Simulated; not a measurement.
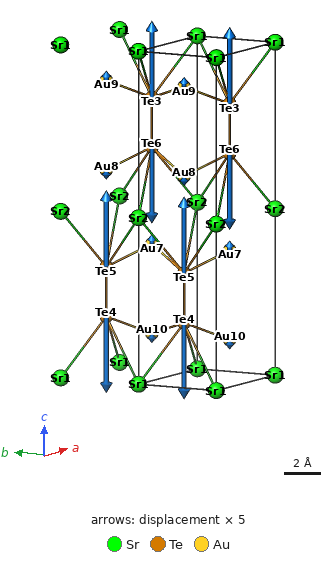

A relaxation of a crystal of SrTe₂Au₂ (built on the CaGa2P2-194 type type). The starting structure is drawn; blue arrows show the displacements (the part carried along by the change of the cell is left out), magnified 5 times.

The picture is a ball-and-stick view of the cell of the calculation, repeated 1 × 2 × 1 with one cell outlined, seen from a free direction.

Computed with DFT, PBEsol, plane waves, PAW. (plane-wave cutoff 420 eV; k-point mesh 6 × 6 × 2; occupations fermi dirac; smearing width 0.03 eV; no spin polarisation; cell and atoms relaxed; force threshold 0.01 eV/Å; at most 120 steps)

> Atoms of which element are displaced furthest, and by how much?

Tellurium: up to 0.89 Å, against 0.11 Å for gold.

> What happened in the run?

After 9 accepted moves (10 points after the start) the energy has fallen by 432 meV per atom. Largest force component: 1.4 eV/Å at the start, 0.00097 eV/Å at the end. Pressure: −4.89 GPa at the start and 0.00 GPa at the end. At 1 point the geometry stayed and the basis and grid were re-selected for the new cell (energy shift of 0.1 meV per atom at most each time). The largest moves relative to the cell, 0.89 Å, are those of Te3, Te4, Te5 and Te6. Te3 goes along +c. By element the largest moves are Te 0.89 Å, Au 0.11 Å. Sr stays in place. The drawn cell changes as follows: a = b 4.526 → 4.623 Å (+2.1 %), c 19.326 → 17.961 Å (−7.1 %); the volume changes by −3.0 %. Some distances before and after: Te3–Te6 2.881 → 4.463 Å, Sr1–Te3 4.281 → 3.497 Å, Te3–Au9 2.859 → 2.686 Å. Bonds break, among them: Te3–Te6 (2.88 → 4.46 Å), Te4–Te5 (2.88 → 4.46 Å). Among the angles between lasting bonds that change: Te3–Au9–Te3 104.7° → 118.8°, Au9–Te3–Au9 104.7° → 118.8°. The space group stays P6_3/mmc (No. 194).

Limits of the set-up: layers or molecules are held without a dispersion correction, so their spacing is unreliable.

Run time: the PBEsol relaxation behind this (10 atoms in its input) took 92 s (wall time) on 4 threads of Arm Neoverse V1, with a peak memory of 1.2 GiB. Command: `dft run input.yaml --threads 4 --pin off --max-ram 4608MiB --backend cpu --events-out ev --progress --plain --runs-dir out`. The host was shared, so the time is rough. The program was a development build.
